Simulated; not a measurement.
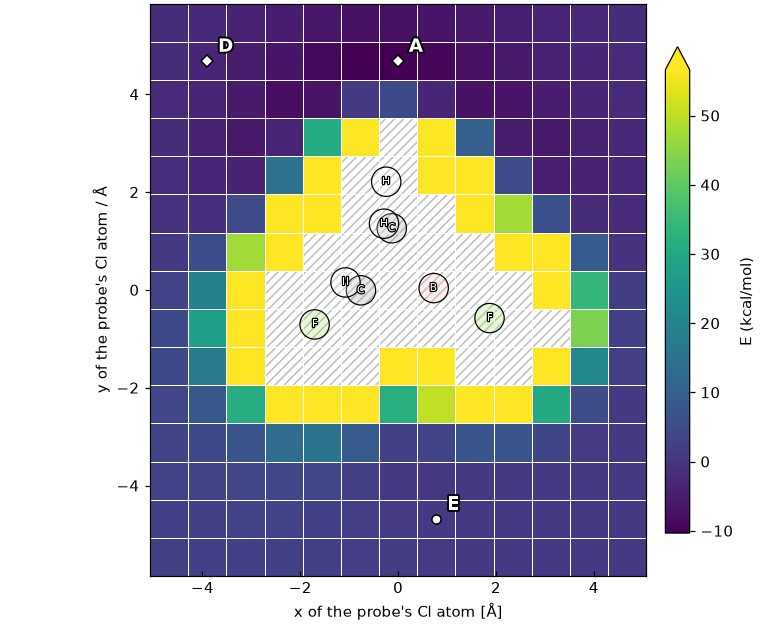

C₂H₃BF₂ (SMILES FB1CC1F) with the probe Cl-. The probe is moved over the molecule's main plane. Coordinates scanned: (1) x of the probe's Cl atom; (2) y of the probe's Cl atom. Nothing is relaxed (molecule and probe rigid). Grid: 13 × 15 points. At 31 points there is no value (left out of the scan, as a rule where atoms come close). Energies: kcal/mol, counted from molecule and probe far apart, each relaxed in its own basis (no counterpoise correction). Energies and slopes of some neighbouring points disagree (a jump in structure or state, or too coarse a mesh). Computed with RKS PBE0-D4/def2-SVPD.

In the figure: one coloured cell a grid point, labelled circles for the molecule's atoms, projected on the plane, one colour for all values above the top of the scale, hatched blanks where no value was computed, lettered points.

Is A the lowest point of the computed grid?

Yes. A, at x of the probe's Cl atom = 0.00 Å, y of the probe's Cl atom = 4.68 Å [nearest 1 H at 2.50 Å], has the lowest energy of the grid.

Rank the lettered points by energy, lowest first.

A (−10 kcal/mol), D (−3.3 kcal/mol), E (1.0 kcal/mol).

Cost: the run behind this (9 atoms in its input) needed 8.9 min on one thread of AMD EPYC 9R45 (Zen 5). The command was `dft run input.yaml --threads 1 --pin off --max-ram 2560MiB --backend cpu --events-out ev --progress --plain --runs-dir out`. The host was shared with other jobs. The program was a development build.
